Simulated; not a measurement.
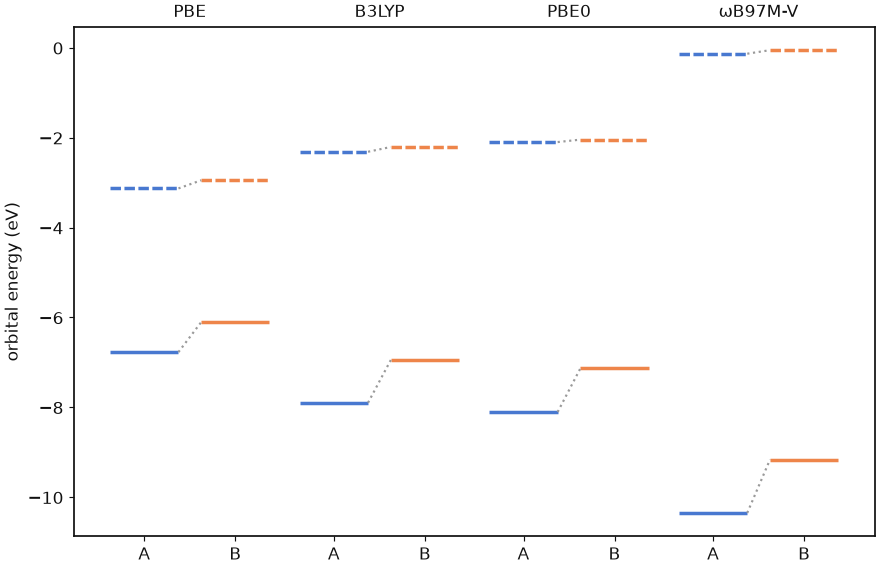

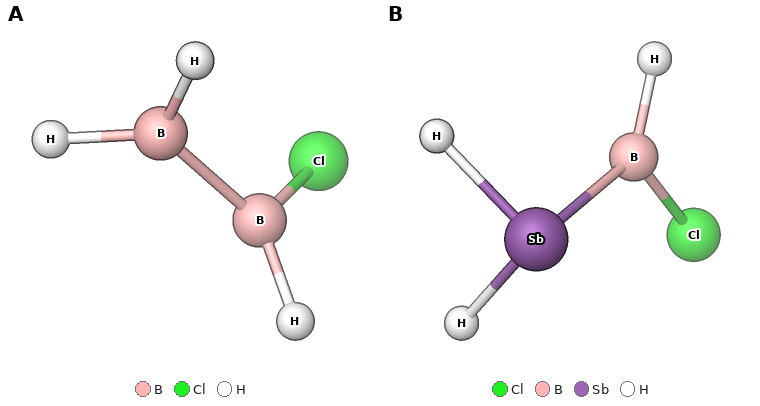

One change: A, B₂H₃Cl (SMILES BBCl), becomes B, BSbH₃Cl (SMILES Cl[BH][SbH2]). BH₂ on B is replaced by SbH₂. HOMO (solid) and LUMO (dashed) computed in def2-TZVPP at PBE0-D4/def2-TZVP geometries, both minima by their frequencies, gas phase.

What does the change do to HOMO and LUMO?

PBE: the HOMO rises by 0.67 eV, the LUMO rises by 0.18 eV, and the separation goes from 3.64 to 3.16 eV. B3LYP: the HOMO rises by 0.95 eV, the LUMO rises by 0.11 eV, and the separation goes from 5.58 to 4.74 eV. PBE0: the HOMO rises by 0.97 eV, the LUMO rises by 0.05 eV, and the separation goes from 6.01 to 5.09 eV. ωB97M-V: the HOMO rises by 1.19 eV, the LUMO rises by 0.08 eV, and the separation goes from 10.22 to 9.11 eV.

Do the functionals agree on the effect?

They agree on the direction for both levels; the HOMO shift lies between 0.67 and 1.19 eV and the LUMO shift between 0.05 and 0.18 eV, while the separations themselves differ by up to 6.6 eV between functionals.

Known limits of this run: core potentials past krypton; spin-orbit coupling is left out, and with Sb it can shift these values.
